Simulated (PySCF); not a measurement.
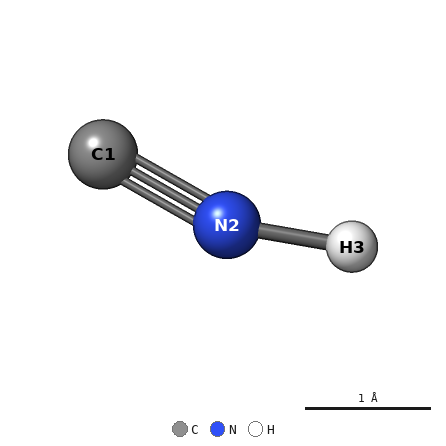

The view is orthographic, and the bar gives the scale. Geometry: a distorted geometry made from a computed GFN2-xTB structure, not a minimum.

Reconstruct the coordinates (Å) as seen: x to the right, y up, z towards the viewer, origin at the mean of the atomic positions.

```xyz
3
CHN
C   -0.99   0.43  -0.23
N    0.00  -0.13   0.05
H    1.00  -0.30   0.18
```

Timing: the PBE0/pcSseg-1 NMR shielding run behind this (3 atoms in its input) took 1.5 s (wall time) on one thread (processor not recorded).
